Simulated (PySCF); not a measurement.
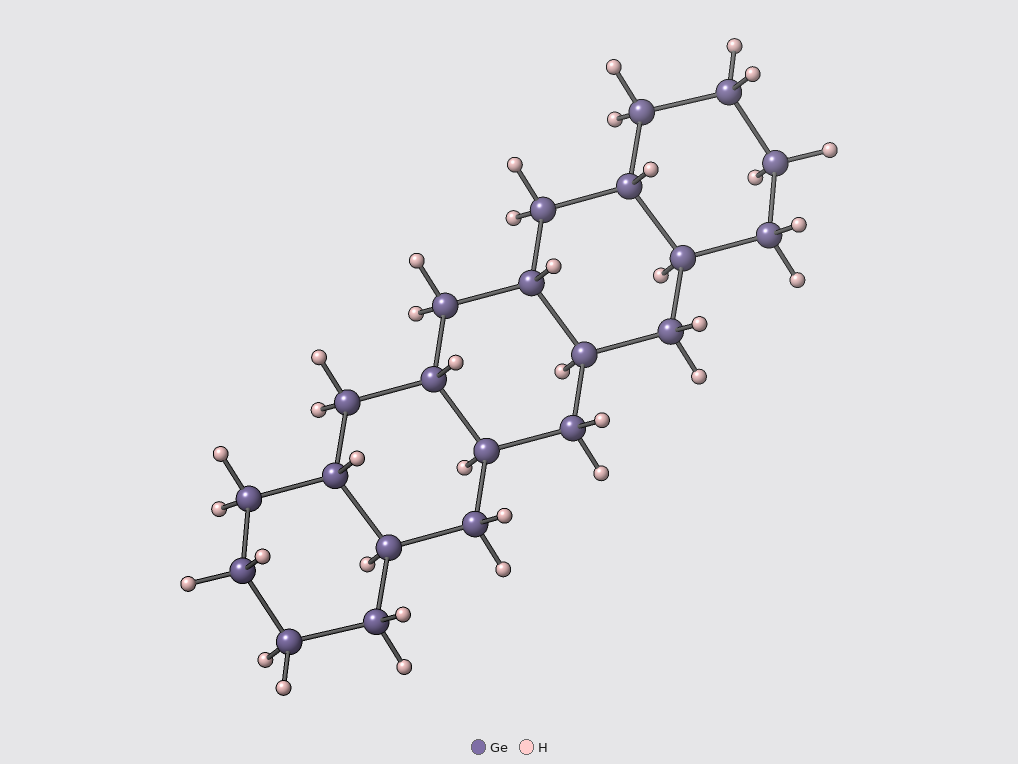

Computed geometry: GFN2-xTB optimisation. No frequency run is at hand to confirm it as a minimum. Level of theory: PBE/def2-SVP, gas phase (PySCF 2.14.0). Excitations: vertical, linear response.

What does the calculation give?

The species is Ge22H36 (`[GeH2]1[GeH2][GeH2][Ge@@H]2[GeH2][Ge@@H]3[GeH2][Ge@@H]4[GeH2][Ge@@H]5[GeH2][GeH2][GeH2][GeH2][Ge@H]5[GeH2][Ge@H]4[GeH2][Ge@H]3[GeH2][Ge@H]2[GeH2]1`).
- HOMO energy (Kohn–Sham orbital): −6.01 eV
- LUMO energy (Kohn–Sham orbital): −2.65 eV
- HOMO–LUMO gap: 3.36 eV
- mean static polarisability: 921.3 bohr³
- lowest vertical singlet excitation: 3.41 eV
- its oscillator strength: 0.000
- brightest of the 6 lowest singlets: 3.54 eV
- its oscillator strength: 0.90

The geometry is semi-empirical. Around Ge such bond lengths and angles can be off by a tenth of an ångström or more and by several degrees, and values that hang on the shape move with them.

The TDDFT PBE/def2-SVP run behind this (58 atoms in its input) needed 58 s of wall time on 4 threads of Arm Neoverse V2, with a peak memory of 2.9 GiB. The host was shared with other jobs, which can slow a run.
